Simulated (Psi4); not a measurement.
# Frequency calculation of BH (part 1 of 4)

The run: frequency calculation of BH (borane(1)), SMILES [BH]. Method and program: r2SCAN/def2-TZVP, RKS (Psi4 1.11).

The geometry was optimised with r2SCAN/def2-TZVP.

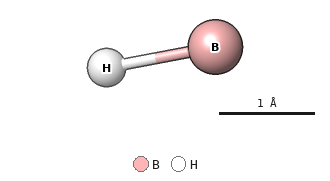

**Figure 1.** The structure as given in the input (ball-and-stick view, seen at a tilt).

Input file (job.dat):
```
memory 1.6 GB

molecule molecule1 {
  0 1
  B      0.00000000     0.00000000    -0.00162139
  H      0.00000000     0.00000000     2.34660899
  units bohr
  symmetry c1
}

set puream true
set scf_type pk
set dft_radial_points 99
set dft_spherical_points 590
set rotational_symmetry_number 1

frequencies('r2scan/def2-TZVP')
```

Run on 1 thread of AMD EPYC (Zen 3), 12 GiB of memory available, shared host.

Command:
```bash
psi4 -i job.dat -o job.out -n 1
```

Log:
```
Psi4 1.11 release

         ----------------------------------------------------------
                                   FINDIF
         ----------------------------------------------------------

  Using finite-differences of gradients to determine vibrational frequencies and
  normal modes. Resulting frequencies are only valid at stationary points.
    Generating geometries for use with 3-point formula.
    Displacement size will be 5.00e-03.
    Number of atoms is 2.
    Number of irreps is 1.
    Number of SALCs is 3.
    Translations projected? 1. Rotations projected? 0.
    Index of SALCs per irrep:
      1 :  0  1  2
    Number of SALCs per irrep:
      Irrep 1: 3
    Number of geometries (including reference) is 7.
    Number of displacements per irrep:
      Irrep 1: 6
 7 displacements needed ...

  //>>>>>>>>>>>>>>>>>>>>>>>>>>>>>>>>>>>//
  //    FiniteDifference Computations  //
  //<<<<<<<<<<<<<<<<<<<<<<<<<<<<<<<<<<<//

    -----------------------------------------------------------------------
                               Psi4 1.11 release

    h
    h
    h

    -----------------------------------------------------------------------

    Memory:     1.5 GiB
    Threads:    1
                ecpint, einsums, f̶o̶r̶t̶e̶, gauxc, gcp, g̶d̶m̶a̶, geometric, g̶p̶u̶_̶d̶f̶c̶c̶,
                i̶n̶t̶e̶g̶r̶a̶t̶o̶r̶x̶x̶, i̶p̶i̶, libefp, m̶d̶i̶, m̶p̶2̶d̶, m̶r̶c̶c̶, ooo,
                o̶p̶e̶n̶f̶e̶r̶m̶i̶o̶n̶p̶s̶i̶4̶, pcmsolver, p̶s̶i̶4̶f̶o̶c̶k̶c̶i̶, p̶s̶i̶x̶a̶s̶,
                p̶y̶e̶i̶n̶s̶u̶m̶s̶, r̶e̶s̶p̶, s̶i̶m̶i̶n̶t̶, s̶n̶s̶m̶p̶2̶,
                v̶2̶r̶d̶m̶_̶c̶a̶s̶s̶c̶f̶

gradient() will perform analytic gradient computation.

   => Loading Basis Set <=

    Name: DEF2-TZVP
    Role: ORBITAL
    Keyword: BASIS

         ---------------------------------------------------------
                                   SCF
                              RKS Reference
                        1 Threads,   1525 MiB Core
         ---------------------------------------------------------

  ==> Geometry <==

    Molecular point group: c1
    Full point group: C_inf_v

    Geometry (in Bohr), charge = 0, multiplicity = 1:

       Center              X                  Y                   Z               Mass
    ------------   -----------------  -----------------  -----------------  -----------------
         B            0.000000000000     0.000000000000    -0.196935980651    11.009305360000
         H            0.000000000000     0.000000000000     2.151294399349     1.007825032230

  Running in c1 symmetry.

  Rotational constants: A = ************  B =     11.82411  C =     11.82411 [cm^-1]
  Rotational constants: A = ************  B = 354477.96491  C = 354477.96491 [MHz]
  Nuclear repulsion =    2.129262972911542

  Charge       = 0
  Multiplicity = 1
  Electrons    = 6
  Nalpha       = 3
  Nbeta        = 3

  ==> Algorithm <==

  SCF Algorithm Type is PK.
  DIIS enabled.
  MOM disabled.
  Fractional occupation disabled.
  Guess Type is SAD.
  Energy threshold   = 1.00e-08
  Density threshold  = 1.00e-08
  Integral threshold = 1.00e-12

  ==> Primary Basis <==

  Basis Set: DEF2-TZVP
    Blend: DEF2-TZVP
    Number of shells: 15
    Number of basis functions: 37
    Number of Cartesian functions: 42
    Spherical Harmonics?: true
    Max angular momentum: 3

  ==> DFT Potential <==

   => LibXC <=

    Version 7.1.2

   => Composite Functional: R2SCAN <=

    r2SCAN Meta-GGA XC Functional  (0.1021/acs.jpclett.0c02405)

    Deriv               =              1
    GGA                 =           TRUE
    Meta                =           TRUE

    Exchange Hybrid     =          FALSE
    MP2 Hybrid          =          FALSE

   => Exchange Functionals <=

    1.0000   XC_MGGA_X_R2SCAN

   => Correlation Functionals <=

    1.0000   XC_MGGA_C_R2SCAN

   => LibXC Density Thresholds  <==

    XC_MGGA_C_R2SCAN:  1.00E-15
    XC_MGGA_X_R2SCAN:  1.00E-11

   => Molecular Quadrature <=

    Radial Scheme          =       TREUTLER
    Pruning Scheme         =           NONE
    Nuclear Scheme         =       TREUTLER

    Blocking Scheme        =         OCTREE
    BS radius alpha        =              1
    Pruning alpha          =              1
    Radial Points          =             99
    Spherical Points       =            590
    Total Points           =         113162
    Total Blocks           =            905
    Max Points             =            256
    Max Functions          =             37
    Weights Tolerance      =       1.00E-15

  ==> Integral Setup <==

  Using in-core PK algorithm.
   Calculation information:
      Number of atoms:                   2
      Number of AO shells:              15
      Number of primitives:             26
      Number of atomic orbitals:        42
      Number of basis functions:        37

      Integral cutoff                 1.00e-12
      Number of threads:                 1

  Performing in-core PK
  Using 494912 doubles for integral storage.
  We computed 7260 shell quartets total.
  Whereas there are 7260 unique shell quartets.

  ==> DiskJK: Disk-Based J/K Matrices <==

    J tasked:                  Yes
    K tasked:                   No
    wK tasked:                  No
    Memory [MiB]:              842
    Schwarz Cutoff:          1E-12

  Cached 100.0% of DFT collocation blocks in 0.295 [GiB].

  Minimum eigenvalue in the overlap matrix is 1.1082167636E-02.
  Reciprocal condition number of the overlap matrix is 2.5448795528E-03.
    Using symmetric orthogonalization.

  ==> Pre-Iterations <==

  SCF Guess: Superposition of Atomic Densities via on-the-fly atomic UHF (no occupation information).

   -------------------------
    Irrep   Nso     Nmo
   -------------------------
     A         37      37
   -------------------------
    Total      37      37
   -------------------------

  ==> Iterations <==

                        Total Energy        Delta E     RMS |[F,P]|

   @RKS iter SAD:   -24.87674546013561   -2.48767e+01   0.00000e+00
   @RKS iter   1:   -25.24922566130782   -3.72480e-01   3.43569e-03 ADIIS/DIIS
   @RKS iter   2:   -25.26027214529965   -1.10465e-02   1.59247e-03 ADIIS/DIIS
   @RKS iter   3:   -25.26295755280529   -2.68541e-03   2.63066e-04 ADIIS/DIIS
   @RKS iter   4:   -25.26304238134047   -8.48285e-05   3.38721e-05 DIIS
   @RKS iter   5:   -25.26304387822538   -1.49688e-06   4.21061e-06 DIIS
   @RKS iter   6:   -25.26304389685473   -1.86293e-08   3.35271e-07 DIIS
   @RKS iter   7:   -25.26304389695856   -1.03835e-10   1.89848e-08 DIIS
   @RKS iter   8:   -25.26304389695914   -5.82645e-13   1.76382e-09 DIIS
  Energy and wave function converged.

  ==> Post-Iterations <==

   Electrons on quadrature grid:
      Ntotal   =    6.0000000007 ; deviation = 7.350e-10

    Orbital Energies [Eh]
    ---------------------

    Doubly Occupied:

       1A     -6.723258     2A     -0.452495     3A     -0.210480

    Virtual:

       4A     -0.114934     5A     -0.114934     6A      0.088075
       7A      0.141124     8A      0.163205     9A      0.181026
      10A      0.181026    11A      0.383175    12A      0.383175
      13A      0.418155    14A      0.418155    15A      0.466826
      16A      0.659048    17A      0.766088    18A      0.890681
      19A      0.919687    20A      0.919687    21A      1.471205
      22A      1.471205    23A      1.733508    24A      1.733509
      25A      1.749498    26A      1.756206    27A      1.756206
      28A      1.807161    29A      1.807161    30A      1.833344
      31A      1.833344    32A      1.988320    33A      2.366556
      34A      2.366556    35A      2.834120    36A      2.916379
      37A     13.460107

    Final Occupation by Irrep:
              A
    DOCC [     3 ]
    NA   [     3 ]
    NB   [     3 ]

  @RKS Final Energy:   -25.26304389695914

   => Energetics <=

    Nuclear Repulsion Energy =              2.1292629729115422
    One-Electron Energy =                 -37.1943065269177566
    Two-Electron Energy =                  14.0621258225316339
    DFT Exchange-Correlation Energy =      -4.2601261654845599
    Empirical Dispersion Energy =           0.0000000000000000
    VV10 Nonlocal Energy =                  0.0000000000000000
    Total Energy =                        -25.2630438969591431

Computation Completed

Properties will be evaluated at   0.000000,   0.000000,   0.000000 [a0]

Properties computed using the SCF density matrix

 Multipole Moments:

 ------------------------------------------------------------------------------------
     Multipole            Electronic (a.u.)      Nuclear  (a.u.)        Total (a.u.)
 ------------------------------------------------------------------------------------

 L = 1.  Multiply by 2.5417464519 to convert [e a0] to [Debye]
 Dipole X            :         -0.0000000            0.0000000           -0.0000000
 Dipole Y            :          0.0000000            0.0000000            0.0000000
 Dipole Z            :         -0.5481764            1.1666145            0.6184381
 Magnitude           :                                                    0.6184381

 ------------------------------------------------------------------------------------

	total time  =          6 seconds =       0.10 minutes

         ------------------------------------------------------------
                                   SCF GRAD
         ------------------------------------------------------------

  ==> Geometry <==

    Molecular point group: c1
    Full point group: C_inf_v

    Geometry (in Bohr), charge = 0, multiplicity = 1:

       Center              X                  Y                   Z               Mass
    ------------   -----------------  -----------------  -----------------  -----------------
         B            0.000000000000     0.000000000000    -0.196935980651    11.009305360000
         H            0.000000000000     0.000000000000     2.151294399349     1.007825032230

  Nuclear repulsion =    2.129262972911542

  ==> Basis Set <==

  Basis Set: DEF2-TZVP
    Blend: DEF2-TZVP
    Number of shells: 15
    Number of basis functions: 37
    Number of Cartesian functions: 42
    Spherical Harmonics?: true
    Max angular momentum: 3

  ==> DirectJKGrad: Integral-Direct SCF Gradients <==

    Gradient:                    1
    J tasked:                  Yes
    K tasked:                   No
    wK tasked:                  No
    Integrals threads:           1
    Schwarz Cutoff:          1E-12

   => Molecular Quadrature <=

    Radial Scheme          =       TREUTLER
    Pruning Scheme         =           NONE
    Nuclear Scheme         =       TREUTLER

    Blocking Scheme        =         OCTREE
    BS radius alpha        =              1
    Pruning alpha          =              1
    Radial Points          =             99
    Spherical Points       =            590
    Total Points           =         113162
    Total Blocks           =            905
    Max Points             =            256
    Max Functions          =             37
    Weights Tolerance      =       1.00E-15

  -Total Gradient:
     Atom            X                  Y                   Z
    ------   -----------------  -----------------  -----------------
       1       -0.000000000000     0.000000000000     0.000135798518
       2       -0.000000000000    -0.000000000000     0.000135030863

	total time  =          1 seconds =       0.02 minutes

    Psi4 run time: 0:00:07.28

    -----------------------------------------------------------------------
                               Psi4 1.11 release

    h
    h
    h

    -----------------------------------------------------------------------

    Memory:     1.5 GiB
    Threads:    1
                ecpint, einsums, f̶o̶r̶t̶e̶, gauxc, gcp, g̶d̶m̶a̶, geometric, g̶p̶u̶_̶d̶f̶c̶c̶,
                i̶n̶t̶e̶g̶r̶a̶t̶o̶r̶x̶x̶, i̶p̶i̶, libefp, m̶d̶i̶, m̶p̶2̶d̶, m̶r̶c̶c̶, ooo,
                o̶p̶e̶n̶f̶e̶r̶m̶i̶o̶n̶p̶s̶i̶4̶, pcmsolver, p̶s̶i̶4̶f̶o̶c̶k̶c̶i̶, p̶s̶i̶x̶a̶s̶,
                p̶y̶e̶i̶n̶s̶u̶m̶s̶, r̶e̶s̶p̶, s̶i̶m̶i̶n̶t̶, s̶n̶s̶m̶p̶2̶,
                v̶2̶r̶d̶m̶_̶c̶a̶s̶s̶c̶f̶

gradient() will perform analytic gradient computation.

  ==> Geometry <==

    Molecular point group: c1
    Full point group: C_inf_v

    Geometry (in Bohr), charge = 0, multiplicity = 1:

       Center              X                  Y                   Z               Mass
    ------------   -----------------  -----------------  -----------------  -----------------
         B           -0.000436397475     0.000000000000    -0.196935980651    11.009305360000
         H            0.004767130116     0.000000000000     2.151294399349     1.007825032230

  Running in c1 symmetry.

  Rotational constants: A = ************  B =     11.82405  C =     11.82405 [cm^-1]
  Rotational constants: A = ************  B = 354476.22430  C = 354476.22430 [MHz]
  Nuclear repulsion =    2.129257745195069

  Charge       = 0
  Multiplicity = 1
  Electrons    = 6
  Nalpha       = 3
  Nbeta        = 3

   => Molecular Quadrature <=

    Radial Scheme          =       TREUTLER
    Pruning Scheme         =           NONE
    Nuclear Scheme         =       TREUTLER

    Blocking Scheme        =         OCTREE
    BS radius alpha        =              1
    Pruning alpha          =              1
    Radial Points          =             99
    Spherical Points       =            590
    Total Points           =         113162
    Total Blocks           =            901
    Max Points             =            256
    Max Functions          =             37
    Weights Tolerance      =       1.00E-15

  ==> DiskJK: Disk-Based J/K Matrices <==

    J tasked:                  Yes
    K tasked:                   No
    wK tasked:                  No
    Memory [MiB]:              842
    Schwarz Cutoff:          1E-12

  Cached 100.0% of DFT collocation blocks in 0.295 [GiB].

  Minimum eigenvalue in the overlap matrix is 1.1082231777E-02.
  Reciprocal condition number of the overlap matrix is 2.5448958648E-03.
    Using symmetric orthogonalization.

  ==> Iterations <==

                        Total Energy        Delta E     RMS |[F,P]|

   @RKS iter SAD:   -24.87674527461504   -2.48767e+01   0.00000e+00
   @RKS iter   1:   -25.24922575338222   -3.72480e-01   3.43568e-03 ADIIS/DIIS
   @RKS iter   2:   -25.26027216248922   -1.10464e-02   1.59246e-03 ADIIS/DIIS
   @RKS iter   3:   -25.26295755105881   -2.68539e-03   2.63067e-04 ADIIS/DIIS
   @RKS iter   4:   -25.26304238054285   -8.48295e-05   3.38722e-05 DIIS
   @RKS iter   5:   -25.26304387744359   -1.49690e-06   4.21062e-06 DIIS
   @RKS iter   6:   -25.26304389607304   -1.86295e-08   3.35272e-07 DIIS
   @RKS iter   7:   -25.26304389617685   -1.03814e-10   1.89849e-08 DIIS
   @RKS iter   8:   -25.26304389617741   -5.57776e-13   1.76383e-09 DIIS
  Energy and wave function converged.

  ==> Post-Iterations <==

   Electrons on quadrature grid:
      Ntotal   =    6.0000000007 ; deviation = 7.351e-10

    Final Occupation by Irrep:
              A
    DOCC [     3 ]
    NA   [     3 ]
    NB   [     3 ]

  @RKS Final Energy:   -25.26304389617741

   => Energetics <=

    Nuclear Repulsion Energy =              2.1292577451950687
    One-Electron Energy =                 -37.1942967506438151
    Two-Electron Energy =                  14.0621204675299047
    DFT Exchange-Correlation Energy =      -4.2601253582585707
    Empirical Dispersion Energy =           0.0000000000000000
    VV10 Nonlocal Energy =                  0.0000000000000000
    Total Energy =                        -25.2630438961774111

Computation Completed

Properties will be evaluated at   0.000000,   0.000000,   0.000000 [a0]

Properties computed using the SCF density matrix

 Multipole Moments:

 ------------------------------------------------------------------------------------
     Multipole            Electronic (a.u.)      Nuclear  (a.u.)        Total (a.u.)
 ------------------------------------------------------------------------------------

 L = 1.  Multiply by 2.5417464519 to convert [e a0] to [Debye]
 Dipole X            :         -0.0012147            0.0025851            0.0013704
 Dipole Y            :         -0.0000000            0.0000000           -0.0000000
 Dipole Z            :         -0.5481817            1.1666145            0.6184328
 Magnitude           :                                                    0.6184343

 ------------------------------------------------------------------------------------

	total time  =          4 seconds =       0.07 minutes

         ------------------------------------------------------------
                                   SCF GRAD
         ------------------------------------------------------------

  ==> Geometry <==

    Molecular point group: c1
    Full point group: C_inf_v

    Geometry (in Bohr), charge = 0, multiplicity = 1:
```

Time and hardware: the Psi4 run behind this (2 atoms in its input) took 40 s of wall time on one thread of AMD EPYC 7R13 (Zen 3). The machine was shared, so the time is rough.
